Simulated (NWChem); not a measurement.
**Single-point calculation, with input and output: C$_{3}$H$_{4}$F$_{2}$ (part 2 of 2)**

Continued. System: C$_{3}$H$_{4}$F$_{2}$. Method: CCSD(T)/def2-SVP, RHF (NWChem 7.3.0). A bond length was changed on purpose from its optimised value.

Geometry of the input (Å):
```
C  1.2837  -1.2109  1.5018
C  0.1188  0.3020  -0.3500
F  0.9737  0.9621  -1.1421
C  -1.1849  0.4404  -0.5331
F  -1.6906  1.2215  -1.4882
H  1.9234  -1.9640  1.0337
H  1.9103  -0.5995  2.1568
H  0.5344  -1.7182  2.1094
H  -1.9240  -0.0654  0.0727
```

The program's output, continued:
```
 Vector   16  Occ=2.000000D+00  E=-6.122233D-01
              MO Center=  1.2D+00, -1.4D+00,  1.7D+00, r^2= 1.2D+00
   Bfn.  Coefficient  Atom+Function         Bfn.  Coefficient  Atom+Function
  ----- ------------  ---------------      ----- ------------  ---------------
     4      0.408708  1 C  px                81     -0.373026  8 H  s
    71      0.187629  6 H  s                 76      0.187963  7 H  s
     7      0.166399  1 C  px                 6     -0.151524  1 C  pz

 Vector   17  Occ=2.000000D+00  E=-6.084877D-01
              MO Center=  1.6D+00, -1.2D+00,  1.5D+00, r^2= 1.2D+00
   Bfn.  Coefficient  Atom+Function         Bfn.  Coefficient  Atom+Function
  ----- ------------  ---------------      ----- ------------  ---------------
     5      0.351527  1 C  py                71     -0.322959  6 H  s
    76      0.322764  7 H  s                  6      0.289469  1 C  pz

 Vector   18  Occ=2.000000D+00  E=-5.768864D-01
              MO Center= -1.4D+00,  6.3D-01, -7.7D-01, r^2= 1.8D+00
   Bfn.  Coefficient  Atom+Function         Bfn.  Coefficient  Atom+Function
  ----- ------------  ---------------      ----- ------------  ---------------
    60      0.372405  5 F  px                86     -0.328741  9 H  s
    63     -0.275994  5 F  px                46      0.265073  4 C  px
    62     -0.196489  5 F  pz                18     -0.168686  2 C  px
    61      0.165274  5 F  py                32     -0.162407  3 F  px
    16      0.159911  2 C  s                 17      0.155700  2 C  s

 Vector   19  Occ=2.000000D+00  E=-3.767790D-01
              MO Center=  6.3D-01, -2.9D-01,  3.8D-01, r^2= 2.4D+00
   Bfn.  Coefficient  Atom+Function         Bfn.  Coefficient  Atom+Function
  ----- ------------  ---------------      ----- ------------  ---------------
    17      0.331594  2 C  s                 20      0.233933  2 C  pz
     6     -0.196972  1 C  pz                18      0.191069  2 C  px
    19     -0.191076  2 C  py                 9     -0.182013  1 C  pz
    23      0.181099  2 C  pz                 3      0.164336  1 C  s
     5      0.160973  1 C  py                34      0.152655  3 F  pz

 Vector   20  Occ=2.000000D+00  E=-3.684393D-01
              MO Center= -5.4D-01,  4.6D-01, -5.4D-01, r^2= 1.7D+00
   Bfn.  Coefficient  Atom+Function         Bfn.  Coefficient  Atom+Function
  ----- ------------  ---------------      ----- ------------  ---------------
    47      0.312467  4 C  py                19      0.306347  2 C  py
    48      0.257156  4 C  pz                20      0.252395  2 C  pz
    50      0.219294  4 C  py                22      0.195905  2 C  py
    51      0.180480  4 C  pz                61      0.168848  5 F  py
    33      0.162551  3 F  py                23      0.161418  2 C  pz

 Vector   21  Occ=0.000000D+00  E= 2.063535D-02
              MO Center=  8.4D-01, -6.5D-01,  8.1D-01, r^2= 2.7D+00
   Bfn.  Coefficient  Atom+Function         Bfn.  Coefficient  Atom+Function
  ----- ------------  ---------------      ----- ------------  ---------------
     3      0.521264  1 C  s                 17     -0.485515  2 C  s
     9     -0.322000  1 C  pz                 6     -0.273945  1 C  pz
     8      0.263151  1 C  py                20     -0.231286  2 C  pz
     5      0.223813  1 C  py                23     -0.220325  2 C  pz
     2      0.211137  1 C  s                  7     -0.196675  1 C  px

 Vector   22  Occ=0.000000D+00  E= 1.684863D-01
              MO Center=  1.1D+00, -1.5D+00,  1.8D+00, r^2= 5.5D+00
   Bfn.  Coefficient  Atom+Function         Bfn.  Coefficient  Atom+Function
  ----- ------------  ---------------      ----- ------------  ---------------
     3      2.638759  1 C  s                 82     -1.388317  8 H  s
    72     -1.213941  6 H  s                 77     -1.213933  7 H  s
    87     -0.606453  9 H  s                  9      0.451376  1 C  pz
     8     -0.369445  1 C  py                45      0.331124  4 C  s
    49     -0.225519  4 C  px                 7      0.218618  1 C  px

 Vector   23  Occ=0.000000D+00  E= 1.961600D-01
              MO Center= -5.0D-01,  3.4D-01, -4.0D-01, r^2= 2.3D+00
   Bfn.  Coefficient  Atom+Function         Bfn.  Coefficient  Atom+Function
  ----- ------------  ---------------      ----- ------------  ---------------
    22      0.573765  2 C  py                50     -0.572866  4 C  py
    23      0.472405  2 C  pz                51     -0.471570  4 C  pz
    19      0.324210  2 C  py                47     -0.305641  4 C  py
    20      0.266888  2 C  pz                48     -0.251514  4 C  pz

 Vector   24  Occ=0.000000D+00  E= 2.214194D-01
              MO Center= -7.8D-01, -7.6D-01,  9.3D-01, r^2= 7.4D+00
   Bfn.  Coefficient  Atom+Function         Bfn.  Coefficient  Atom+Function
  ----- ------------  ---------------      ----- ------------  ---------------
    87      1.976438  9 H  s                 45     -1.422401  4 C  s
    72     -0.908565  6 H  s                 77     -0.908352  7 H  s
    82      0.782994  8 H  s                  7      0.720234  1 C  px
     3      0.670867  1 C  s                 51     -0.568027  4 C  pz
    49      0.527665  4 C  px                50      0.472893  4 C  py

 Vector   25  Occ=0.000000D+00  E= 2.397745D-01
              MO Center=  2.1D+00, -1.3D+00,  1.6D+00, r^2= 3.8D+00
   Bfn.  Coefficient  Atom+Function         Bfn.  Coefficient  Atom+Function
  ----- ------------  ---------------      ----- ------------  ---------------
    72      1.760594  6 H  s                 77     -1.760725  7 H  s
     8      0.984873  1 C  py                 9      0.810647  1 C  pz
     5      0.248463  1 C  py                 6      0.204511  1 C  pz

 Vector   26  Occ=0.000000D+00  E= 2.459929D-01
              MO Center= -2.0D-01, -1.3D+00,  1.6D+00, r^2= 6.4D+00
   Bfn.  Coefficient  Atom+Function         Bfn.  Coefficient  Atom+Function
  ----- ------------  ---------------      ----- ------------  ---------------
    82      1.848251  8 H  s                 87     -1.398417  9 H  s
    45      1.062422  4 C  s                  7      0.922361  1 C  px
    72     -0.700040  6 H  s                 77     -0.700109  7 H  s
     9     -0.439588  1 C  pz                51      0.439322  4 C  pz
     8      0.370705  1 C  py                50     -0.364108  4 C  py

 Vector   27  Occ=0.000000D+00  E= 2.776884D-01
              MO Center= -4.4D-01,  4.5D-01, -5.4D-01, r^2= 3.2D+00
   Bfn.  Coefficient  Atom+Function         Bfn.  Coefficient  Atom+Function
  ----- ------------  ---------------      ----- ------------  ---------------
    17      0.947565  2 C  s                 45      0.776257  4 C  s
    31     -0.660587  3 F  s                 59     -0.632277  5 F  s
    49     -0.619251  4 C  px                87     -0.476544  9 H  s
    21      0.406779  2 C  px                23     -0.360575  2 C  pz
    51     -0.325601  4 C  pz                22      0.300965  2 C  py

 Vector   28  Occ=0.000000D+00  E= 4.540149D-01
              MO Center= -5.8D-01,  3.3D-01, -3.9D-01, r^2= 4.7D+00
   Bfn.  Coefficient  Atom+Function         Bfn.  Coefficient  Atom+Function
  ----- ------------  ---------------      ----- ------------  ---------------
    59     -1.020464  5 F  s                 51     -0.996207  4 C  pz
    45      0.977972  4 C  s                 23      0.853674  2 C  pz
    31      0.825613  3 F  s                 50      0.815644  4 C  py
    21     -0.804996  2 C  px                22     -0.710122  2 C  py
    49     -0.427953  4 C  px                86     -0.311684  9 H  s

 Vector   29  Occ=0.000000D+00  E= 5.374299D-01
              MO Center=  4.3D-01, -1.9D-01,  2.5D-01, r^2= 4.9D+00
   Bfn.  Coefficient  Atom+Function         Bfn.  Coefficient  Atom+Function
  ----- ------------  ---------------      ----- ------------  ---------------
    17      4.953015  2 C  s                 45     -4.475150  4 C  s
    21     -2.404679  2 C  px                49     -2.338831  4 C  px
    23     -0.902020  2 C  pz                22      0.719933  2 C  py
     7     -0.691358  1 C  px                87     -0.518700  9 H  s
    31     -0.479846  3 F  s                 81     -0.450328  8 H  s

 Vector   30  Occ=0.000000D+00  E= 5.448089D-01
              MO Center= -7.6D-01,  2.1D-01, -2.4D-01, r^2= 3.1D+00
   Bfn.  Coefficient  Atom+Function         Bfn.  Coefficient  Atom+Function
  ----- ------------  ---------------      ----- ------------  ---------------
    45      3.699496  4 C  s                 49      2.161518  4 C  px
    17     -2.148558  2 C  s                 21      1.580911  2 C  px
    16     -1.077872  2 C  s                 51      0.747631  4 C  pz
    44     -0.670822  4 C  s                 50     -0.594665  4 C  py
     3      0.443608  1 C  s                 31     -0.353103  3 F  s

 center of mass
 --------------
 x =  -0.20694560 y =   0.76245224 z =  -0.89929058

 moments of inertia (a.u.)
 ------------------
         545.884800797676         172.241169209389        -214.167483404486
         172.241169209389         753.430680250610         261.916784479174
        -214.167483404486         261.916784479174         646.613807607179

  Mulliken analysis of the total density
  --------------------------------------

    Atom       Charge   Shell Charges
 -----------   ------   -------------------------------------------------------
    1 C    6     6.06   1.99  0.87  0.36  1.81  1.01  0.02
    2 C    6     5.88   1.99  0.87  0.37  1.76  0.81  0.08
    3 F    9     9.30   1.99  1.13  0.81  3.33  2.04  0.01
    4 C    6     5.77   1.99  0.87  0.21  1.94  0.68  0.09
    5 F    9     9.32   1.99  1.12  0.81  3.34  2.05  0.01
    6 H    1     0.91   0.74  0.14  0.03
    7 H    1     0.91   0.74  0.14  0.03
    8 H    1     0.91   0.74  0.15  0.03
    9 H    1     0.94   0.76  0.16  0.03

       Multipole analysis of the density wrt the origin
       ------------------------------------------------

     L   x y z        total         open         nuclear
     -   - - -        -----         ----         -------
     0   0 0 0     -0.000000      0.000000     40.000000

     1   1 0 0      0.345444      0.000000     -5.106116
     1   0 1 0     -1.217975      0.000000     23.611247
     1   0 0 1      1.483908      0.000000    -27.567000

     2   2 0 0    -19.773614      0.000000    228.508660
     2   1 1 0     -1.151233      0.000000   -100.389972
     2   1 0 1      1.431930      0.000000    124.412719
     2   0 2 0    -21.111506      0.000000    140.844518
     2   0 1 1     -0.817026      0.000000   -164.825825
     2   0 0 2    -20.690279      0.000000    206.479620

                   Four-Index Transformation
                   -------------------------
          Number of basis functions:             90
          Number of shells:                      42
          Number of occupied orbitals:           20
          Number of occ. correlated orbitals:    15
          Block length:                          16
          Superscript MO index range:      6 -   20
          Subscript MO index range:        6 -   90
          MO coefficients read from:  ./c3h4f2.movecs
          Number of operator matrices in core:  240
          Half-transformed integrals produced

     Pass:    1     Index range:    6  -   20     Time:      2.99
 ------------------------------------------
 MP2 Energy (coupled cluster initial guess)
 ------------------------------------------
 Reference energy:           -314.326077467114828
 MP2 Corr. energy:             -0.788916897666477
 Total MP2 energy:           -315.114994364781296

 ****************************************************************************
              the segmented parallel ccsd program:    1 nodes
 ****************************************************************************

 level of theory    ccsd(t)
 number of core         5
 number of occupied    15
 number of virtual     70
 number of deleted      0
 total functions       90
 number of shells      42
 basis label          566

   ***** ccsd parameters *****
   iprt   =     0
   convi  =  0.100E-05
   maxit  =    60
   mxvec  =     5
 memory            144153748
  Using  1 OpenMP thread(s) in CCSD
  Failed reading restart vector from ./c3h4f2.t2
  Using MP2 initial guess vector

 iter     correlation     delta       rms       T2     Non-T2      Main
             energy      energy      error      ampl     ampl      Block
                                                time     time      time
   1     -0.7978662377 -7.979D-01  9.823D-02     9.31     0.01     8.60
   2     -0.8256274601 -2.776D-02  1.378D-01     9.22     0.01     8.56
   3     -0.8267245414 -1.097D-03  3.038D-02     9.08     0.01     8.42
   4     -0.8336975986 -6.973D-03  7.817D-03     9.26     0.01     8.63
   5     -0.8345655434 -8.679D-04  4.687D-03     9.29     0.02     8.62
   6     -0.8344806933  8.485D-05  8.832D-04     9.20     0.01     8.55
   7     -0.8345246239 -4.393D-05  1.285D-03     9.16     0.01     8.52
   8     -0.8345111055  1.352D-05  3.834D-05     9.21     0.01     8.56
   9     -0.8345058137  5.292D-06  3.262D-04     9.21     0.01     8.57
  10     -0.8345111993 -5.386D-06  3.706D-05     9.42     0.02     8.66
  11     -0.8345122001 -1.001D-06  3.195D-05    10.44     0.01     9.76
  12     -0.8345132784 -1.078D-06  8.773D-06     9.39     0.01     8.73
  13     -0.8345137389 -4.605D-07  3.425D-06     9.27     0.01     8.63
  14     -0.8345140811 -3.422D-07  2.466D-06     9.27     0.01     8.63
  15     -0.8345141357 -5.459D-08  2.245D-06     9.16     0.01     8.52
  16     -0.8345141886 -5.294D-08  7.579D-07     9.13     0.01     8.46
                  *************converged*************

 -----------
 CCSD Energy
 -----------
 Reference energy:            -314.326077467114828
 CCSD corr. energy:             -0.834514188629324
 Total CCSD energy:           -315.160591655744156

 --------------------------------
 Spin Component Scaled (SCS) CCSD
 --------------------------------
 Same spin contribution:                 -0.171783595651564
 Same spin scaling factor:                1.130000000000000
 Opposite spin contribution:             -0.662730592977760
 Opposite spin scaling fact.:             1.270000000000000
 SCS-CCSD correlation energy:            -1.035783316168023
 Total SCS-CCSD energy:                -315.361860783282850
 memory            144153748

*********triples calculation*********

nkpass=    1; nvpass=    1; memdrv=         402570; memtrn=         864357; memavail=      144152684
 memory available/node                      144152684
 total number of virtual orbitals        70
 number of virtuals per integral pass    70
 number of integral evaluations           1
 number of occupied per triples pass     15
 number of triples passes                 1

 commencing integral evaluation        1 at         152.33
  symmetry use  F
 commencing triples evaluation - blocking       1
 Time for integral evaluation pass     1        7.41
 Time for triples evaluation pass      1       43.73

 pseudo-e(mp4)  -0.35466251206900E-01
 pseudo-e(mp5)   0.31518418416412E-02
        e(t)    -0.32314409365258E-01

 --------------
 CCSD(T) Energy
 --------------
 Reference energy:                    -314.326077467114828

 CCSD corr. energy:                     -0.834514188629324
 T(CCSD) corr. energy:                  -0.035466251206900
 Total CCSD+T(CCSD) energy:           -315.196057906951069

 CCSD corr. energy:                     -0.834514188629324
 (T) corr. energy:                      -0.032314409365258
 Total CCSD(T) energy:                -315.192906065109412

 routine      calls  cpu(0)   cpu-min  cpu-ave  cpu-max   i/o
 aoccsd          1     0.04     0.04     0.04     0.04    0.00
 iterdrv         1     0.06     0.06     0.06     0.06    0.00
 pampt          16     0.44     0.44     0.44     0.44    0.00
 t2pm           16     0.96     0.96     0.96     0.96    0.00
 sxy            16     2.21     2.21     2.21     2.21    0.00
 ints     12028368    90.66    90.66    90.66    90.66    0.00
 t2eri       14448    35.52    35.52    35.52    35.52    0.00
 idx2        14448     7.28     7.28     7.28     7.28    0.00
 idx34          16     0.65     0.65     0.65     0.65    0.00
 ht2pm          16     1.00     1.00     1.00     1.00    0.00
 itm            16     8.19     8.19     8.19     8.19    0.00
 pdiis          16     0.16     0.16     0.16     0.16    0.00
 triples         1     0.00     0.00     0.00     0.00    0.00
 rdtrpo          1     0.04     0.04     0.04     0.04    0.00
 trpmos          1     7.41     7.41     7.41     7.41    0.00
 trpdrv          1     2.75     2.75     2.75     2.75    0.00
 dovvv      252000    24.74    24.74    24.74    24.74    0.00
 doooo      252000     6.46     6.46     6.46     6.46    0.00
 tengy      236250     9.56     9.56     9.56     9.56    0.00
 Total               198.13   198.13   198.13   198.13    0.00

 Task  times  cpu:      215.0s     wall:      215.0s
 Total times  cpu:      215.0s     wall:      215.0s
```

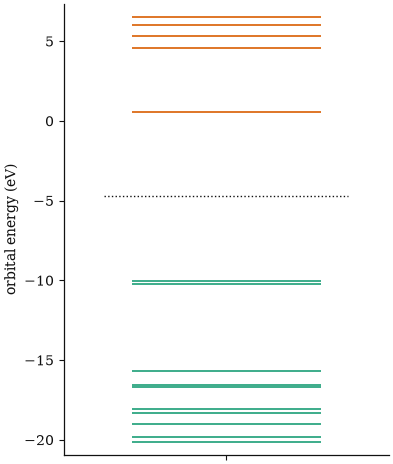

Orbital energies near the frontier (SCF reference); the dotted line parts filled from empty levels, and levels within 0.02 eV of each other stand side by side. Highest filled −10.03 eV, lowest empty 0.56 eV, 10.59 eV apart.

Results in brief:

- outcome: converged
- total energy: −315.192906 hartree
- SCF energy: −314.326077 hartree
- MP2 energy: −315.114994 hartree
- CCSD energy: −315.160592 hartree
- correlation energy: −0.866829 hartree
- (T) correction: −0.032314 hartree
- basis functions: 90
- HOMO of the SCF reference: −10.03 eV
- LUMO of the SCF reference: 0.56 eV
- wall time: 3.6 min
- peak memory: 0.33 GiB
